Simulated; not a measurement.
# Lattice dynamics of ZrPbO3 (model cell, started as cubic perovskite with Zr in the octahedra), part 2 of 3

Task: relax ZrPbO3 (model cell, started as cubic perovskite with Zr in the octahedra), then find its harmonic phonons.

DFT LDA, scalar-relativistic, plane waves, PAW; PAW set soft_1.

So far. Step 3 (Tight relaxation, k-mesh 8×8×8): The forces vanish by symmetry and the pressure is -0.002 GPa, within the tolerances set. The cell now holds 13.87 Å³/atom. The relaxed cell has a = 4.108 Å (conventional setting).

## 4. A first phonon run

The phonons are first tried on the mesh that the gap suggested.

The input, input.yaml:

```yaml
crystal:
  lattice:
    - [4.108431557, 0.0, 0.0]
    - [0.0, 4.108431557, 0.0]
    - [0.0, 0.0, 4.108431557]
  atoms:
    - { symbol: Pb, position: [0.0, 0.0, 0.0] }
    - { symbol: Zr, position: [0.5, 0.5, 0.5] }
    - { symbol: O, position: [0.5, 0.5, 0.0] }
    - { symbol: O, position: [0.5, 0.0, 0.5] }
    - { symbol: O, position: [0.0, 0.5, 0.5] }
kpoints:
  mp_grid: { grid: [8, 8, 8] }
hamiltonian:
  xc: lda
  pseudopotentials: { kind: paw, paw: { folder: soft_1 }, xc_functional: pbe }
scf:
  occupations: { method: fixed }
output:
  eigenvalues: true
phonons:
  method: dfpt
  dielectric: true
  rigid_motions: translations
```

The run is started by

```console
dft run input.yaml --threads 4 --pin off --max-ram 16384MiB --backend cpu --events-out ev --progress --plain --runs-dir out
```

Numbers of over 12 decimals in the logs are rounded to 6 here.

What it wrote:

```text
[...]
Crystal: 5 atoms, lattice volume = 69.347 Å³
Basis set: ecut = 420 eV, 1357 PW (Γ), exchange–correlation on 60×60×60 points (8 copies of the dense FFT grid, shifted against one another)
Bands: 27, of which v1, the nominal top of the filled ones, is band 22 counted from 1 (21 counted from 0)
Symmetry: 48 space group operations
k-points: 170 of 512 (irreducible under 2 space group operations, time reversal used)
[...]
optical modes at Γ + LO–TO along q̂ = [1.0000, 0.0000, 0.0000]:
      ω (cm⁻¹)  modes    IR ((D/Å)²/amu)
[...]
optical modes at Γ + LO–TO along q̂ = [0.0000, 1.0000, 0.0000]:
      ω (cm⁻¹)  modes    IR ((D/Å)²/amu)
[...]
optical modes at Γ + LO–TO along q̂ = [0.0000, 0.0000, 1.0000]:
      ω (cm⁻¹)  modes    IR ((D/Å)²/amu)
[...]
152.55      2            20.1355
        319.70      1            13.1705
        575.32      2            52.6759
        708.37      1            48.6705
[key lines of the parts left out:]
SCF converged after 10 iterations
Free energy (F): -17352.257520 eV
Fermi energy:    9.786128 eV
```

The job ended after 78 s (4 threads of Arm Neoverse V1, shared host; peak memory 1.4 GiB).

This step gave:

```yaml
sum_rule_residual_before_enforcement: 2.96e-5 eV/Å²
miss_of_the_charge_sum_rule: 0.002661 e
estimated_error_of_the_dielectric_tensor: 0.02101
estimated_error_of_the_born_charges: 0.02548 e
point_group: m-3m
highest_optical_mode_at_the_zone_centre_no_lo_to_term: 575.3 cm⁻¹
lowest_optical_zone_centre_mode: -143.3 cm⁻¹
mean_high_frequency_dielectric_constant: 6.928
largest_born_charge_third_of_the_trace: 5.915 e
top_of_the_zone_centre_spectrum_with_the_field: 708.4 cm⁻¹
```

The highest optical mode at Γ without the field comes at 575.3 cm⁻¹, but the log warns of the mesh: “the force constants stand on the 8×8×8 k-mesh, whose period is 13.64 times the interband length at k = (0.0000, 0.0000, -0.5000), direct gap 2.365 eV, under 14: take them and everything formed from them as unconverged”.

## 5. Tight relaxation, k-mesh 12×12×12

The k mesh is raised to 12×12×12 since a zone-centre run on the first mesh warned that it was too coarse for the force constants, and the cell is relaxed again on it.

input.yaml, the sections that differ from step 4:

```yaml
kpoints:
  mp_grid: { grid: [12, 12, 12] }
output:
  forces: true
  stress: true
  eigenvalues: true
relax:
  adjacent_minimum: "off"
  f_tol: 0.001
  max_steps: 60
  cell: { stress_tol: 0.01 }
# crystal, hamiltonian, scf: as in step 4
# phonons: removed
```

What it wrote:

```text
[...]
Crystal: 5 atoms, lattice volume = 69.347 Å³
Basis set: ecut = 420 eV, 1357 PW (Γ)
Bands: 27, of which v1, the nominal top of the filled ones, is band 22 counted from 1 (21 counted from 0)
Symmetry: 48 space group operations
[...]
k-points: 84 of 1728
[...]
cell:  # Å, volume = 69.3471 Å³
    - [4.108431557, 0.0, 0.0]
    - [0.0, 4.108431557, 0.0]
    - [0.0, 0.0, 4.108431557]
  atoms:
    - { symbol: Pb, position: [0.0, 0.0, 0.0] }
    - { symbol: Zr, position: [0.500000, 0.500000, 0.500000] }
    - { symbol: O, position: [0.500000, 0.500000, 0.0] }
    - { symbol: O, position: [0.500000, 0.0, 0.500000] }
    - { symbol: O, position: [0.0, 0.500000, 0.500000] }
[key lines of the parts left out:]
SCF converged after 6 iterations
Free energy (F): -17352.257638 eV
Fermi energy:    9.786113 eV
P = ⅓ Tr σ = -0.0025 GPa (-0.025 kbar)
```

Run time: 7.1 s. Hardware: 4 threads; peak memory 0.45 GiB; 22 s of CPU time.

Little changed from the start: no atom moved by 0.005 Å and no cell edge by 0.1 %.

Numbers from this step:

| Quantity | Value |
| --- | --- |
| pressure | -0.002498 GPa |

The forces vanish by symmetry and the pressure is -0.002 GPa, within the tolerances set. The cell now holds 13.87 Å³/atom.

## 6. Modes at Γ

The zone centre comes first: it holds the modes that light can see, as far as symmetry allows. The response to a homogeneous field gives the Born charges and the dielectric tensor.

Edit input.yaml of step 5 so:

```diff
@@ -19,9 +19,6 @@
 output:
-  forces: true
-  stress: true
   eigenvalues: true
-relax:
-  adjacent_minimum: "off"
-  f_tol: 0.001
-  max_steps: 60
-  cell: { stress_tol: 0.01 }
+phonons:
+  method: dfpt
+  dielectric: true
+  rigid_motions: translations
```

What it wrote:

```text
[...]
Crystal: 5 atoms, lattice volume = 69.347 Å³
Basis set: ecut = 420 eV, 1357 PW (Γ), exchange–correlation on 60×60×60 points (8 copies of the dense FFT grid, shifted against one another)
Bands: 27, of which v1, the nominal top of the filled ones, is band 22 counted from 1 (21 counted from 0)
Symmetry: 48 space group operations
k-points: 518 of 1728 (irreducible under 2 space group operations, time reversal used)
[...]
SCF iter   1: F=—  HF=-17353.761348 eV  |F-HF|=—  |Δ(HF+E_count)|=         —  Δρ=5.74e-2  dr2=4.06e0  ethr=3.10e-3  ⟨swp⟩=4.6  Hψ=51546  notcnv=0  defer=1289
[...]
SCF iter  10: F=-17352.257641 eV  HF=-17352.257641 eV  |F-HF|=7.28e-12  |Δ(HF+E_count)|=  1.20e-10  Δρ=1.22e-7  dr2=1.04e-11  ethr=1.00e-12  ⟨swp⟩=12.4  Hψ=85602  notcnv=0
SCF 1 converged in 10 iterations: F = -17352.257641 eV  dr2 = 1.04e-11
[...]
Bands: 23, of which v1, the nominal top of the filled ones, is band 22 counted from 1 (21 counted from 0)
k-points: 56 of 1728
[...]
Eigensolver: Dense (56 Hₖ)
SCF iter   1: F=—  HF=-17352.253446 eV  |F-HF|=—  |Δ(HF+E_count)|=         —  Δρ=4.48e-4  dr2=2.47e-5  ethr=1.00e-1
[...]
SCF iter   4: F=-17352.253436 eV  HF=-17352.253436 eV  |F-HF|=1.68e-9  |Δ(HF+E_count)|=   2.74e-7  Δρ=3.08e-6  dr2=3.76e-9  ethr=2.16e-9
SCF 1 converged in 4 iterations: F = -17352.253436 eV  dr2 = 3.76e-9
[...]
SCF converged after 10 iterations
Free energy (F): -17352.257641 eV
[...]
Internal energy: -17352.257641 eV  (E = F + TS)
E sigma→0 (E₀):  -17352.257641 eV
Fermi energy:    9.786112 eV
[...]
--- Band table (eV; the first three rows and the last of 518) ---
  k-point 0: bands = [... 18 lower, 8.6921, 9.4279, 9.4279, 9.4279, 13.5092, 13.5092, 13.5092, 16.3548, ... 1 higher]
  k-point 1: bands = [... 18 lower, 8.6745, 9.2114, 9.4125, 9.4125, 13.5120, 13.6604, 13.6604, 15.9185, ... 1 higher]
  k-point 2: bands = [... 18 lower, 8.6271, 8.7801, 9.3865, 9.3865, 13.5198, 14.0505, 14.0505, 15.0317, ... 1 higher]
  k-point 517: bands = [... 18 lower, 6.2055, 9.7360, 9.7360, 9.7360, 15.5405, 15.5405, 15.5405, 17.2421, ... 1 higher]
[...]
ASR residual: 2.209e-5 → 0.000e0 eV/Å²; symmetrization residual: 7.384e-6 eV/Å²
  ASR residual per site (eV/Å²): 2.09e-5 4.36e-6 2.21e-5 2.21e-5 2.21e-5
[...]
ε∞ (high-frequency dielectric tensor):
        6.928871    -0.000000     0.000000
       -0.000000     6.928871     0.000000
        0.000000     0.000000     6.928871
[...]
Born effective charges Z* (e; rows j = field, columns β = displacement):
    site 0:
         3.92240    0.00000    0.00000
        -0.00000    3.92240    0.00000
         0.00000   -0.00000    3.92240
    site 1:
         5.91561   -0.00000    0.00000
         0.00000    5.91561    0.00000
         0.00000   -0.00000    5.91561
    site 2:
        -2.48581    0.00000    0.00000
         0.00000   -2.48581    0.00000
         0.00000    0.00000   -4.86639
    site 3:
        -2.48581    0.00000    0.00000
         0.00000   -4.86639    0.00000
         0.00000    0.00000   -2.48581
    site 4:
        -4.86639   -0.00000    0.00000
        -0.00000   -2.48581    0.00000
         0.00000   -0.00000   -2.48581
  Z* charge neutrality: 1.367e-3 e pre-enforcement
[...]
optical modes at Γ without the LO–TO term, one row a degenerate level:
      ω (cm⁻¹)  modes    IR ((D/Å)²/amu)
       -143.31      3            78.3564
         27.72      3             0.0000
        152.58      3            30.2201
        575.33      3            79.0256
  optical modes at Γ + LO–TO along q̂ = [1.0000, 0.0000, 0.0000]:
      ω (cm⁻¹)  modes    IR ((D/Å)²/amu)
       -143.31      2            52.2376
         27.72      3             0.0000
         85.54      1             0.6911
        152.58      2            20.1467
        319.70      1            13.1694
        575.33      2            52.6837
        708.38      1            48.6735
  optical modes at Γ + LO–TO along q̂ = [0.0000, 1.0000, 0.0000]:
      ω (cm⁻¹)  modes    IR ((D/Å)²/amu)
       -143.31      2            52.2376
         27.72      3             0.0000
         85.54      1             0.6911
        152.58      2            20.1467
        319.70      1            13.1694
        575.33      2            52.6837
        708.38      1            48.6735
  optical modes at Γ + LO–TO along q̂ = [0.0000, 0.0000, 1.0000]:
      ω (cm⁻¹)  modes    IR ((D/Å)²/amu)
       -143.31      2            52.2376
         27.72      3             0.0000
         85.54      1             0.6911
        152.58      2            20.1467
        319.70      1            13.1694
        575.33      2            52.6837
        708.38      1            48.6735
```

Run time: 3.5 min. Hardware: 4 threads; peak memory 3.6 GiB.

This step gave:

| Quantity | Value |
| --- | --- |
| sum-rule residual before enforcement | 2.21e-5 eV/Å² |
| miss of the charge sum rule | 0.001367 e |
| estimated error of the dielectric tensor | 0.02008 |
| estimated error of the Born charges | 0.01935 e |
| mean high-frequency dielectric constant | 6.929 |
| largest Born charge (third of the trace) | 5.916 e |

Without the LO-TO term. Patterns of degenerate modes are one choice out of their space. The modes at Γ (shares of kinetic energy by element, %) (negative means imaginary):

```tsv
mode	frequency (cm⁻¹)	symmetry	Pb %	Zr %	O %
1	-143.3	T1u	24	2	74
2	-143.3	T1u	24	2	74
3	-143.3	T1u	24	2	74
4	0.0	acoustic	60	26	14
5	0.0	acoustic	60	26	14
6	0.0	acoustic	60	26	14
7	27.7	T2u	0	0	100
8	27.7	T2u	0	0	100
9	27.7	T2u	0	0	100
10	152.6	T1u	16	67	17
11	152.6	T1u	16	67	17
12	152.6	T1u	16	67	17
13	575.3	T1u	0	5	95
14	575.3	T1u	0	5	95
15	575.3	T1u	0	5	95
```

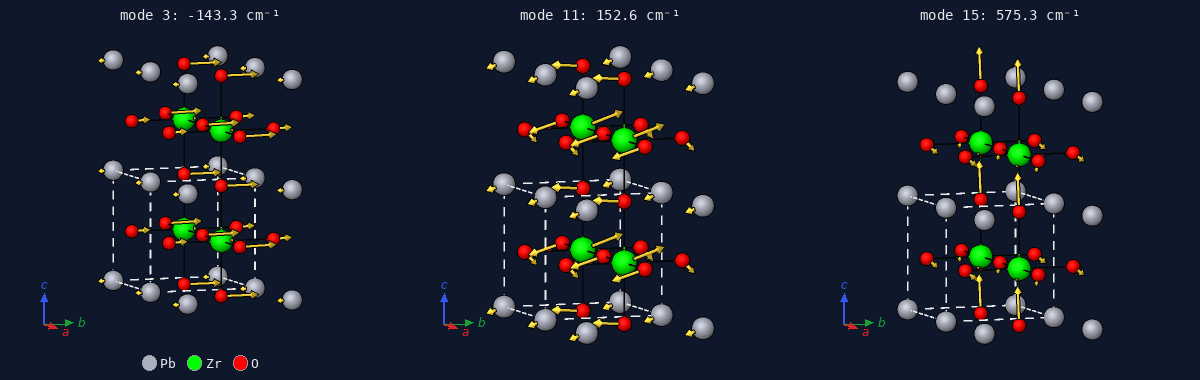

Displacement patterns of modes 3, 11 and 15 at Γ; arrows are exaggerated. 2×1×2 cells are drawn. Some periodic images of atoms are drawn too.

Optical modes at the zone centre, without and with the macroscopic field of the longitudinal modes; each column is sorted by frequency, so a row need not hold one and the same mode. Modes with and without the field, by row:

```tsv
rank among optical modes	no field (cm⁻¹)	q along (1, 0, 0) (cm⁻¹)
1	-143.3	-143.3
2	-143.3	-143.3
3	-143.3	27.7
4	27.7	27.7
5	27.7	27.7
6	27.7	85.5
7	152.6	152.6
8	152.6	152.6
9	152.6	319.7
10	575.3	575.3
11	575.3	575.3
12	575.3	708.4
```

Born charge (rows field, columns displacement) (e), principal values of the symmetric part by kind of site:

```tsv
atom	atoms with these values	low	middle	high	mean
Pb1	1	3.92	3.92	3.92	3.92
Zr2	1	5.92	5.92	5.92	5.92
O3	3	-4.87	-2.49	-2.49	-3.28
```

In full for O3:

```
-2.49  0.00  0.00
 0.00 -2.49  0.00
 0.00  0.00 -4.87
```

High-frequency dielectric tensor:

```
6.93 0.00 0.00
0.00 6.93 0.00
0.00 0.00 6.93
```

Transverse modes; imaginary modes are left out. Lines of the infrared spectrum (strongest = 100):

```tsv
position (cm⁻¹)	label	relative intensity
28	T2u	0.0
153	T1u	38
575	T1u	100
```

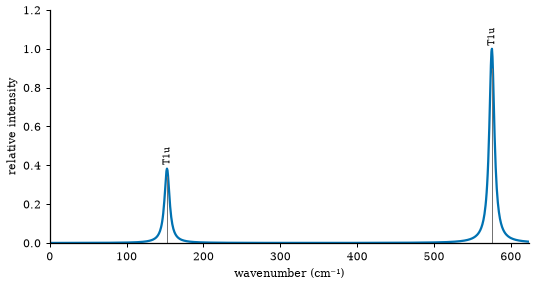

The infrared spectrum, broadened with Lorentzians of width 8 cm⁻¹; bars mark the lines.

Before it was imposed, the acoustic sum rule was missed by 2.2e-5 eV/Å² and the charge sum rule by 0.0014 e. Small misses are needed for a sound result but don't prove that mesh and cutoff are converged. Against the first mesh the highest mode moved by +0.0 cm⁻¹. The lowest optical mode is imaginary, 143.3i cm⁻¹, so the energy falls along it.

[end of part 2 of 3]

[Logs are printed without paths, hosts, clocks, repeated set-up lines and the standing remarks that a program may print on its own settings, such as how far it seeks lower states.]

[Hosts, paths, dates, database ids (printed as entryN), source tags and the programs' standing remarks are cut or masked in the printed files.]
